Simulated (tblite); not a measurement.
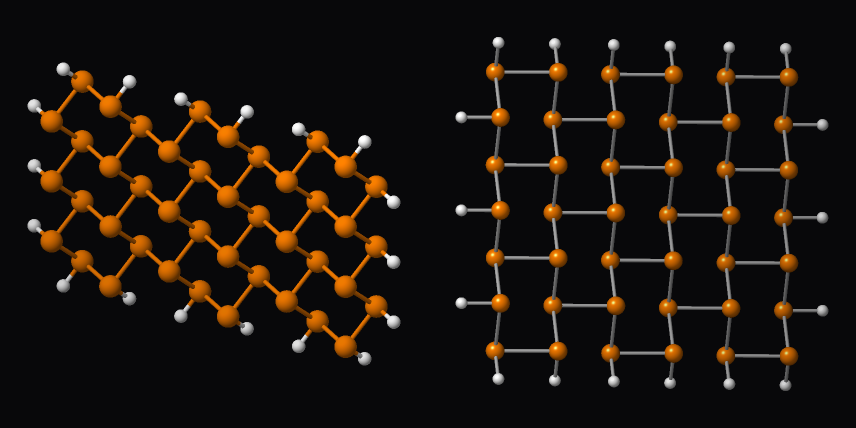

The same structure drawn twice, from different directions. Colours: phosphorus orange, hydrogen white.

Geometry: a distorted geometry made from a computed force field structure, not a minimum.

What is the molecular formula?

Answer. P₄₂H₁₈, 60 atoms: 42 phosphorus and 18 hydrogen.

How many bonds of each kind are drawn?

Answer. 54 P–P, 18 P–H. Sticks follow a distance rule.

The GFN2-xTB geometry optimisation behind this (60 atoms in its input) took 7.6 s of wall time on 8 threads of Arm Neoverse V2, with a peak memory of 0.16 GiB. The host was shared, so the time is rough.
